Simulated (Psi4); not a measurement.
# Geometry relaxation of AlH₃ (part 1 of 4)

System: AlH₃, SMILES [AlH3].
Method: PBE/aug-pcseg-0, RKS (Psi4 1.11).

The geometry comes from this level: PBE0-D4/def2-TZVP.

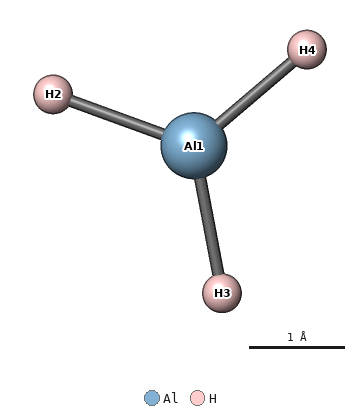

**Figure 1.** The input geometry (ball-and-stick view, seen on its broad side; atoms are numbered from 1 in the order of the input). Sticks mark near contacts.

**Input (input.inp)**
```
memory 1600 mb

molecule molecule1 {
  0 1
  Al     0.013700    -0.014800    -0.005100
  H      0.633200     0.670900     1.283600
  H     -1.340800    -0.832000     0.105100
  H      0.749400     0.115700    -1.403900
  symmetry c1
}

set {
  puream               true
  scf_type             pk
  dft_radial_points    99
  dft_spherical_points 590
  g_convergence        gau_tight
  geom_maxiter         50
}

result, w = optimize("pbe/aug-pcseg-0", return_wfn=True)
```

Hardware: 1 thread of Intel Xeon @ 2.50GHz (Skylake/Cascade Lake), 12 GiB of memory available, shared host.

Run as:
```bash
psi4 -n 1 input.inp input.out
```

**What the program printed**
```
Psi4 1.11 release

gradient() will perform analytic gradient computation.

   => Loading Basis Set <=

    Name: AUG-PCSEG-0
    Role: ORBITAL
    Keyword: BASIS

         ---------------------------------------------------------
                                   SCF
                              RKS Reference
                        1 Threads,   1525 MiB Core
         ---------------------------------------------------------

  ==> Geometry <==

    Molecular point group: c1
    Full point group: C1

    Geometry (in Angstrom), charge = 0, multiplicity = 1:

       Center              X                  Y                   Z               Mass
    ------------   -----------------  -----------------  -----------------  -----------------
         AL          -0.000023511988     0.000033588554    -0.000003358855    26.981538530000
         H            0.619476488012     0.685733588554     1.288696641145     1.007825032230
         H           -1.354523511988    -0.817166411446     0.110196641145     1.007825032230
         H            0.735676488012     0.130533588554    -1.398803358855     1.007825032230

  Running in c1 symmetry.

  Rotational constants: A =      4.43438  B =      4.43420  C =      2.21715 [cm^-1]
  Rotational constants: A = 132939.30202  B = 132934.09030  C =  66468.35585 [MHz]
  Nuclear repulsion =   13.592190814956911

  Charge       = 0
  Multiplicity = 1
  Electrons    = 16
  Nalpha       = 8
  Nbeta        = 8

  ==> Algorithm <==

  SCF Algorithm Type is PK.
  DIIS enabled.
  MOM disabled.
  Fractional occupation disabled.
  Guess Type is SAD.
  Energy threshold   = 1.00e-08
  Density threshold  = 1.00e-08
  Integral threshold = 1.00e-12

  ==> Primary Basis <==

  Basis Set: AUG-PCSEG-0
    Blend: AUG-PCSEG-0
    Number of shells: 18
    Number of basis functions: 26
    Number of Cartesian functions: 26
    Spherical Harmonics?: true
    Max angular momentum: 1

  ==> DFT Potential <==

   => LibXC <=

    Version 7.1.2

   => Composite Functional: PBE <=

    PBE GGA Exchange-Correlation Functional

    Deriv               =              1
    GGA                 =           TRUE
    Meta                =          FALSE

    Exchange Hybrid     =          FALSE
    MP2 Hybrid          =          FALSE

   => Exchange Functionals <=

    1.0000     XC_GGA_X_PBE

   => Correlation Functionals <=

    1.0000     XC_GGA_C_PBE

   => LibXC Density Thresholds  <==

    XC_GGA_C_PBE:  1.00E-12
    XC_GGA_X_PBE:  1.00E-15

   => Molecular Quadrature <=

    Radial Scheme          =       TREUTLER
    Pruning Scheme         =           NONE
    Nuclear Scheme         =       TREUTLER

    Blocking Scheme        =         OCTREE
    BS radius alpha        =              1
    Pruning alpha          =              1
    Radial Points          =             99
    Spherical Points       =            590
    Total Points           =         227346
    Total Blocks           =           1682
    Max Points             =            256
    Max Functions          =             26
    Weights Tolerance      =       1.00E-15

  ==> Integral Setup <==

  Using in-core PK algorithm.
   Calculation information:
      Number of atoms:                   4
      Number of AO shells:              18
      Number of primitives:             29
      Number of atomic orbitals:        26
      Number of basis functions:        26

      Integral cutoff                 1.00e-12
      Number of threads:                 1

  Performing in-core PK
  Using 123552 doubles for integral storage.
  We computed 14706 shell quartets total.
  Whereas there are 14706 unique shell quartets.

  ==> DiskJK: Disk-Based J/K Matrices <==

    J tasked:                  Yes
    K tasked:                   No
    wK tasked:                  No
    Memory [MiB]:              978
    Schwarz Cutoff:          1E-12

  Cached 100.0% of DFT collocation blocks in 0.162 [GiB].

  Minimum eigenvalue in the overlap matrix is 9.1983566676E-03.
  Reciprocal condition number of the overlap matrix is 1.5749001576E-03.
    Using symmetric orthogonalization.

  ==> Pre-Iterations <==

  SCF Guess: Superposition of Atomic Densities via on-the-fly atomic UHF (no occupation information).

   -------------------------
    Irrep   Nso     Nmo
   -------------------------
     A         26      26
   -------------------------
    Total      26      26
   -------------------------

  ==> Iterations <==

                        Total Energy        Delta E     RMS |[F,P]|

   @RKS iter SAD:  -243.37327998823181   -2.43373e+02   0.00000e+00
   @RKS iter   1:  -243.70889469146667   -3.35615e-01   8.10389e-03 DIIS/ADIIS
   @RKS iter   2:  -243.74369065075385   -3.47960e-02   3.14029e-03 DIIS/ADIIS
   @RKS iter   3:  -243.74939720146213   -5.70655e-03   1.21200e-04 DIIS/ADIIS
   @RKS iter   4:  -243.74939992260113   -2.72114e-06   2.32189e-05 DIIS
   @RKS iter   5:  -243.74940017803740   -2.55436e-07   4.65507e-06 DIIS
   @RKS iter   6:  -243.74940019187017   -1.38328e-08   1.31502e-07 DIIS
   @RKS iter   7:  -243.74940019188023   -1.00613e-11   2.55589e-09 DIIS
  Energy and wave function converged.

  ==> Post-Iterations <==

   Electrons on quadrature grid:
      Ntotal   =   16.0000008433 ; deviation = 8.433e-07

    Orbital Energies [Eh]
    ---------------------

    Doubly Occupied:

       1A    -55.366236     2A     -3.894787     3A     -2.567869
       4A     -2.558532     5A     -2.558532     6A     -0.389152
       7A     -0.276492     8A     -0.276482

    Virtual:

       9A     -0.102179    10A     -0.001001    11A      0.009922
      12A      0.016383    13A      0.016387    14A      0.042744
      15A      0.049145    16A      0.049150    17A      0.104831
      18A      0.114287    19A      0.114292    20A      0.237017
      21A      0.565378    22A      0.565380    23A      0.573684
      24A      0.785232    25A      0.838404    26A      0.838413

    Final Occupation by Irrep:
              A
    DOCC [     8 ]
    NA   [     8 ]
    NB   [     8 ]

  @RKS Final Energy:  -243.74940019188023

   => Energetics <=

    Nuclear Repulsion Energy =             13.5921908149569113
    One-Electron Energy =                -365.0563015624011314
    Two-Electron Energy =                 127.2277254063826462
    DFT Exchange-Correlation Energy =     -19.5130148508186352
    Empirical Dispersion Energy =           0.0000000000000000
    VV10 Nonlocal Energy =                  0.0000000000000000
    Total Energy =                       -243.7494001918802269

Computation Completed

Properties will be evaluated at   0.000000,   0.000000,   0.000000 [a0]

Properties computed using the SCF density matrix

 Multipole Moments:

 ------------------------------------------------------------------------------------
     Multipole            Electronic (a.u.)      Nuclear  (a.u.)        Total (a.u.)
 ------------------------------------------------------------------------------------

 L = 1.  Multiply by 2.5417464519 to convert [e a0] to [Debye]
 Dipole X            :         -0.0010478            0.0006119           -0.0004358
 Dipole Y            :          0.0014877           -0.0008742            0.0006135
 Dipole Z            :         -0.0001372            0.0000874           -0.0000498
 Magnitude           :                                                    0.0007542

 ------------------------------------------------------------------------------------

	total time  =          5 seconds =       0.08 minutes

         ------------------------------------------------------------
                                   SCF GRAD
         ------------------------------------------------------------

  ==> Geometry <==

    Molecular point group: c1
    Full point group: C1

    Geometry (in Angstrom), charge = 0, multiplicity = 1:

       Center              X                  Y                   Z               Mass
    ------------   -----------------  -----------------  -----------------  -----------------
         AL          -0.000023511988     0.000033588554    -0.000003358855    26.981538530000
         H            0.619476488012     0.685733588554     1.288696641145     1.007825032230
         H           -1.354523511988    -0.817166411446     0.110196641145     1.007825032230
         H            0.735676488012     0.130533588554    -1.398803358855     1.007825032230

  Nuclear repulsion =   13.592190814956911

  ==> Basis Set <==

  Basis Set: AUG-PCSEG-0
    Blend: AUG-PCSEG-0
    Number of shells: 18
    Number of basis functions: 26
    Number of Cartesian functions: 26
    Spherical Harmonics?: true
    Max angular momentum: 1

  ==> DirectJKGrad: Integral-Direct SCF Gradients <==

    Gradient:                    1
    J tasked:                  Yes
    K tasked:                   No
    wK tasked:                  No
    Integrals threads:           1
    Schwarz Cutoff:          1E-12

   => Molecular Quadrature <=

    Radial Scheme          =       TREUTLER
    Pruning Scheme         =           NONE
    Nuclear Scheme         =       TREUTLER

    Blocking Scheme        =         OCTREE
    BS radius alpha        =              1
    Pruning alpha          =              1
    Radial Points          =             99
    Spherical Points       =            590
    Total Points           =         227346
    Total Blocks           =           1682
    Max Points             =            256
    Max Functions          =             26
    Weights Tolerance      =       1.00E-15

  -Total Gradient:
     Atom            X                  Y                   Z
    ------   -----------------  -----------------  -----------------
       1       -0.000030770622     0.000023664504     0.000010321505
       2       -0.001502909894    -0.001681182063    -0.003139357435
       3        0.003313679597     0.001984868721    -0.000268300412
       4       -0.001779905848    -0.000327304884     0.003397285357

	total time  =          0 seconds =       0.00 minutes

    			-----------------------------------------

    			 OPTKING 3.0: for geometry optimizations

    			        with contributions from

    			-----------------------------------------

	                            ===> Fragment 1 <==

	 Z (Atomic Numbers)          Masses                          Geom
	      13.000000            26.981539         -0.00004443  0.00006347 -0.00000635
	       1.000000             1.007825          1.17064090  1.29584868  2.43528371
	       1.000000             1.007825         -2.55967847 -1.54422072  0.20824147
	       1.000000             1.007825          1.39022708  0.24667273 -2.64335525

	 - Coordinate -           - BOHR/RAD -       - ANG/DEG -
	 R(1,2)           =         2.996698           1.585784
	 R(1,3)           =         2.996649           1.585759
	 R(1,4)           =         2.996826           1.585852
	 B(2,1,3)         =         2.094449         120.003063
	 B(2,1,4)         =         2.094383         119.999314
	 B(3,1,4)         =         2.094353         119.997604
	 O(2,1,3,4)       =         0.000766           0.043899
	 O(3,1,2,4)       =        -0.000766          -0.043899
	 O(4,1,2,3)       =         0.000766           0.043901

	        --- Internal Coordinate Step in ANG or DEG, aJ/ANG or AJ/DEG ---
	-------------------------------------------------------------------------------
	           Coordinate      Previous         Force          Change          New
	           ----------      --------        ------          ------        ------
	               R(1,2)       1.58578        0.03185        0.01501       1.60080
	               R(1,3)       1.58576        0.03190        0.01504       1.60080
	               R(1,4)       1.58585        0.03171        0.01495       1.60081
	             B(2,1,3)     120.00306       -0.00000       -0.00171     120.00136
	             B(2,1,4)     119.99931        0.00000       -0.00068     119.99864
	             B(3,1,4)     119.99760        0.00000        0.00007     119.99767
	           O(2,1,3,4)       0.04390       -0.00000       -0.52551      -0.48161
	           O(3,1,2,4)      -0.04390        0.00000        0.52551       0.48161
	           O(4,1,2,3)       0.04390       -0.00000       -0.52553      -0.48162
	-------------------------------------------------------------------------------

	                                 ==> Convergence Check <==

	Measures of convergence in internal coordinates in au.

	Criteria marked as inactive (o), active & met (*), and active & unmet ( ).

	----------------------------------------------------------------------------------------------~
	   Step    Total Energy     Delta E     Max Force     RMS Force      Max Disp      RMS Disp   ~
	----------------------------------------------------------------------------------------------~
	  Convergence Criteria              o    1.50e-05 *    1.00e-05 *    6.00e-05 *    4.00e-05 *~
	----------------------------------------------------------------------------------------------~
	     1    -243.74940019   -2.44e+02 o    3.87e-03      2.23e-03      2.84e-02      1.72e-02    ~
	----------------------------------------------------------------------------------------------

Next Geometry in Ang
	Fragment 1 (Ang)

	   Al   0.0018895523  -0.0030179554   0.0006903662
	    H   0.6247096381   0.6932447231   1.3006399548
	    H  -1.3679868404  -0.8238847924   0.1109993831
	    H   0.7419936020   0.1327923789  -1.4122431395

    Structure for next step:
    Molecular point group: c1
    Full point group: C1

    Geometry (in Angstrom), charge = 0, multiplicity = 1:

    AL           0.000233516263    -0.000376399245     0.000089846033
    H            0.623053602105     0.695886279260     1.300039434581
    H           -1.369642876358    -0.821243236246     0.110398862896
    H            0.740337566012     0.135433935052    -1.412843659646

gradient() will perform analytic gradient computation.

  ==> Geometry <==

    Molecular point group: c1
    Full point group: C1

    Geometry (in Angstrom), charge = 0, multiplicity = 1:

       Center              X                  Y                   Z               Mass
    ------------   -----------------  -----------------  -----------------  -----------------
         AL           0.000233516263    -0.000376399245     0.000089846033    26.981538530000
         H            0.623053602105     0.695886279260     1.300039434581     1.007825032230
         H           -1.369642876358    -0.821243236246     0.110398862896     1.007825032230
         H            0.740337566012     0.135433935052    -1.412843659646     1.007825032230

  Running in c1 symmetry.

  Rotational constants: A =      4.35162  B =      4.35146  C =      2.17580 [cm^-1]
  Rotational constants: A = 130458.37136  B = 130453.38249  C =  65228.85943 [MHz]
  Nuclear repulsion =   13.464811188617656

  Charge       = 0
  Multiplicity = 1
  Electrons    = 16
  Nalpha       = 8
  Nbeta        = 8

  ==> Algorithm <==

  SCF Algorithm Type is PK.
  DIIS enabled.
  MOM disabled.
  Fractional occupation disabled.
  Guess Type is READ.
  Energy threshold   = 1.00e-08
  Density threshold  = 1.00e-08
  Integral threshold = 1.00e-12

   => Molecular Quadrature <=

    Radial Scheme          =       TREUTLER
    Pruning Scheme         =           NONE
    Nuclear Scheme         =       TREUTLER

    Blocking Scheme        =         OCTREE
    BS radius alpha        =              1
    Pruning alpha          =              1
    Radial Points          =             99
    Spherical Points       =            590
    Total Points           =         227360
    Total Blocks           =           1694
    Max Points             =            256
    Max Functions          =             26
    Weights Tolerance      =       1.00E-15

   => Loading Basis Set <=

    Name: AUG-PCSEG-0
    Role: ORBITAL
    Keyword: BASIS

  Reading orbitals from file scr/output.180.npy, no projection.

  ==> DiskJK: Disk-Based J/K Matrices <==

    J tasked:                  Yes
    K tasked:                   No
    wK tasked:                  No
    Memory [MiB]:              979
    Schwarz Cutoff:          1E-12

  Cached 100.0% of DFT collocation blocks in 0.162 [GiB].

  Minimum eigenvalue in the overlap matrix is 9.3359396194E-03.
  Reciprocal condition number of the overlap matrix is 1.6058708753E-03.
    Using symmetric orthogonalization.

  ==> Pre-Iterations <==

  SCF Guess: Orbitals guess was supplied from a previous computation.

   -------------------------------------------------------
    Irrep   Nso     Nmo     Nalpha   Nbeta   Ndocc  Nsocc
   -------------------------------------------------------
     A         26      26       8       8       8       0
   -------------------------------------------------------
    Total      26      26       8       8       8       0
   -------------------------------------------------------

  ==> Iterations <==

                        Total Energy        Delta E     RMS |[F,P]|

   @RKS iter   0:  -243.74427831374243   -2.43744e+02   6.25104e-04
   @RKS iter   1:  -243.74956372341043   -5.28541e-03   7.73166e-05 DIIS
   @RKS iter   2:  -243.74956648724174   -2.76383e-06   5.43914e-05 DIIS
   @RKS iter   3:  -243.74956835447469   -1.86723e-06   7.28876e-06 DIIS
   @RKS iter   4:  -243.74956836626481   -1.17901e-08   4.77040e-08 DIIS
   @RKS iter   5:  -243.74956836626615   -1.33582e-12   1.40980e-08 DIIS
   @RKS iter   6:  -243.74956836626663   -4.83169e-13   2.00114e-09 DIIS
  Energy and wave function converged.

  ==> Post-Iterations <==

   Electrons on quadrature grid:
      Ntotal   =   16.0000006989 ; deviation = 6.989e-07

    Final Occupation by Irrep:
              A
    DOCC [     8 ]
    NA   [     8 ]
    NB   [     8 ]

  @RKS Final Energy:  -243.74956836626663

   => Energetics <=
```

Time and hardware: the Psi4 run behind this (4 atoms in its input) needed 24 s of wall time on one thread of Intel Xeon Platinum 8175M (Skylake/Cascade Lake). The machine was shared with other jobs.
